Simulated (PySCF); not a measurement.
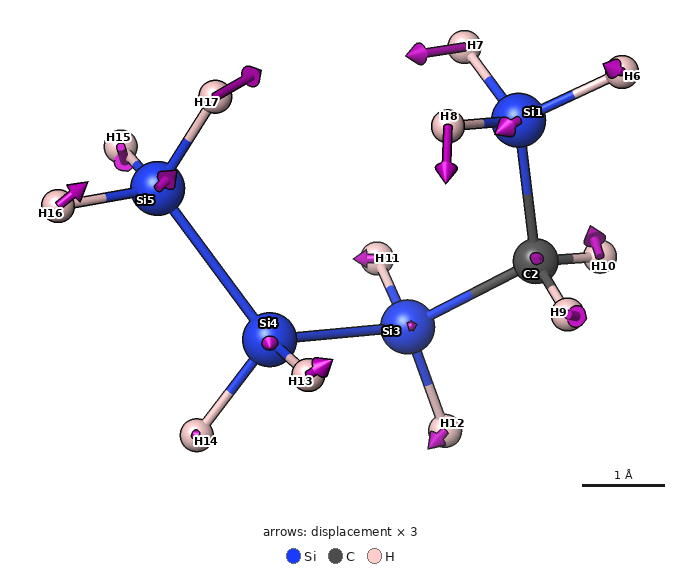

A relaxation of CH12Si4. The starting structure is drawn; purple arrows show the displacements, 3 times their true length. The two geometries are superimposed by the best rigid fit.

A ball-and-stick model, seen at a tilt.

The start comes from GFN2-xTB. Its atoms were then displaced at random by about 0.01 Å.

All numbers below come from PBE0-D3(BJ)/def2-SVP geometry optimisation, gas phase in PySCF. 

### Describe the change and its energy.

Over 7 geometry steps the energy falls by 0.259 eV. H17 moves most after the best rigid fit: 0.33 Å. By element the largest moves are H 0.33 Å, Si 0.15 Å, C 0.06 Å. Among the contacts that change: Si3–Si4 2.276 → 2.354 Å, Si1–H6 1.444 → 1.495 Å, Si5–H15 1.455 → 1.496 Å, Si3–H11 1.460 → 1.498 Å. Bond angles that change, for instance: H13–Si4–H14 100.0° → 108.0°, Si4–Si3–H12 115.7° → 109.3°, Si3–Si4–Si5 117.4° → 111.3°. The run took 3.3 min on 1 thread of Intel(R) Xeon(R) Processor @ 2.50GHz (shared host).
